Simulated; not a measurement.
# A GaN well between AlN barriers: predicting the first resolved resonance of holes

Set-up. Plane waves with PAW datasets, PBE. Leads and well are GaN (zinc blende 001), and the two barriers 8 planes of AlN (zinc blende 001) each, on a net of side 3.217 Å with joins as laid. T(E) is solved on steps of 12.5 meV at the wavevector of the lead's valence edge. E₁ is the first peak that stands 70 % over the least T within 0.2 eV on each side, counted from the lead's edge (half a step before its first open grid energy); L is the number of planes times their mean spacing in the bulk crystal.

The runs shown:

```
planes in the well  L (Å)  E₁ (eV)  height of the peak
                 8    9.1    0.394                1.00
                10   11.4    0.319                0.93
                12   13.6    0.269                0.94
                18   20.5    0.181                0.85
                22   25.0    0.144                0.82
```

Task: A further well has 14 planes, L = 15.9 Å. Take E₁ = A / (L + δ)², the law of a box with a free offset δ in its width, fit A and δ, and predict E₁.

**Worked fit.** Take u = 1/√E₁: 1.593, 1.771, 1.928, 2.351 and 2.635 eV^−½. The means are L = 15.9 Å and u = 2.055; Σ(ΔL Δu) = 11.35 and Σ(ΔL)² = 175.7, so the slope is 0.0646 and reaches u = 0 at L = −15.9 Å, so δ = 15.9 Å. At L = 15.9 Å, u = 0.0646 × (15.9 + 15.9) = 2.054, and E₁ = 1/u² = 0.237 eV.

What the calculation gave: The run gave E₁ = 0.231 eV, so the prediction misses by +6 meV, about a grid step or less. With A = π²ħ²/2m = 37.6 eV Å² / m, the slope means m = 37.6 × 0.0646² = 0.16 mₑ along the normal. δ stands for the tails in finite walls, phase shifts and any departure from a parabola together.

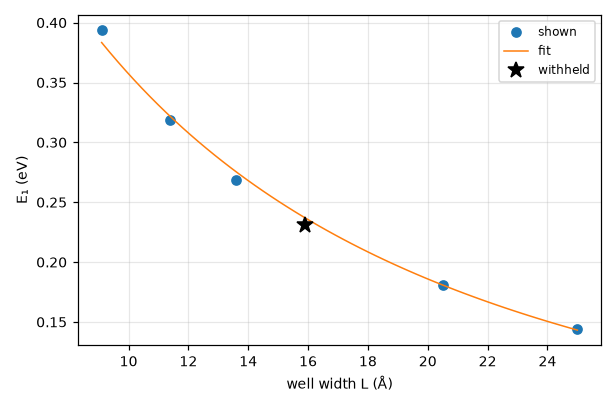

Fit and withheld run.

**Limits.** Semilocal functionals make gaps too small, often by an eV or more, which enters masses and offsets. Heights are maxima on the energy grid, and narrower levels, such as those of heavy bands, can be missed. No spin-orbit coupling. Series are chosen for lead steps under 40 meV (30 for wells), a barrier that blocks and a steady trend in the rows shown; the data set holds 516 series of this kind, and not all pass.

Measured cost of this study's runs, whether or not they are used above (PBE, cutoff 420 eV), all on 8 threads of Arm Neoverse V1, shared host:

| run | formula | atoms | k-mesh | wall time |
| --- | --- | --- | --- | --- |
| cell relaxation | GaN | 4 | 8×8×6 | 2.9 s |
| SCF and bands | GaN | 4 | 8×8×6 | 2.3 s |
| cell relaxation | AlN | 4 | 8×8×6 | 2.5 s |
| SCF and bands | AlN | 4 | 8×8×6 | 1.4 s |
| SCF and transmission | Al2Ga3N5 | 40 | 8×8×1 | 56 s |
| SCF, transmission and DOS | Al2Ga3N5 | 40 | 8×8×1 | 61 s |
| SCF and transmission | Al8Ga13N21 | 42 | 8×8×1 | 85 s |
| SCF and transmission | Al4Ga7N11 | 44 | 8×8×1 | 72 s |
| SCF and transmission | Al8Ga15N23 | 46 | 8×8×1 | 1.9 min |
| SCF and transmission | Al8Ga17N25 | 50 | 8×8×1 | 2.4 min |
| SCF and transmission | Al8Ga19N27 | 54 | 8×8×1 | 3.4 min |

[Logs are printed without paths, hosts, clocks, repeated set-up lines and the standing remarks that a program may print on its own settings, such as how far it seeks lower states.]
